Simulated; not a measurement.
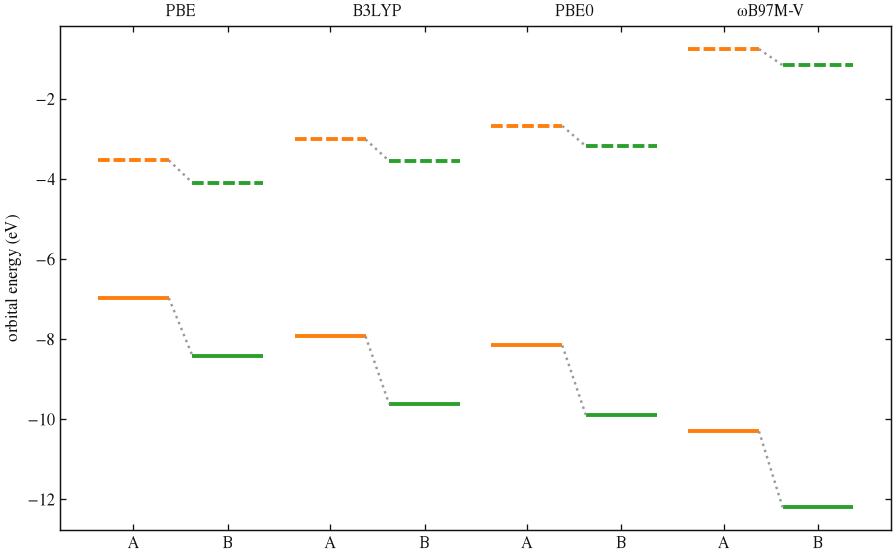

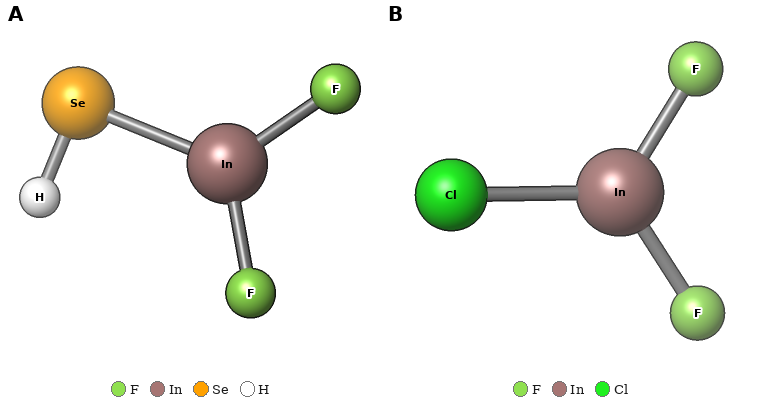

One change: A, InHSeF₂ (SMILES [F][In]([F])[SeH]), becomes B, InClF₂ (SMILES [F][In]([F])[Cl]). SeH on In is replaced by Cl. HOMO (solid) and LUMO (dashed) computed in def2-TZVPP at PBE0-D4/def2-TZVP geometries, both minima by their frequencies, gas phase.

What does the change do to HOMO and LUMO?

PBE: the HOMO falls by 1.44 eV, the LUMO falls by 0.56 eV, and the separation goes from 3.44 to 4.32 eV. B3LYP: the HOMO falls by 1.69 eV, the LUMO falls by 0.54 eV, and the separation goes from 4.92 to 6.07 eV. PBE0: the HOMO falls by 1.74 eV, the LUMO falls by 0.51 eV, and the separation goes from 5.48 to 6.72 eV. ωB97M-V: the HOMO falls by 1.90 eV, the LUMO falls by 0.40 eV, and the separation goes from 9.55 to 11.04 eV.

Do the functionals agree on the effect?

They agree on the direction for both levels; the HOMO shift lies between −1.90 and −1.44 eV and the LUMO shift between −0.56 and −0.40 eV, while the separations themselves differ by up to 6.7 eV between functionals.

Caveats: core potentials past krypton; spin-orbit coupling is left out, and with In it can shift these values.
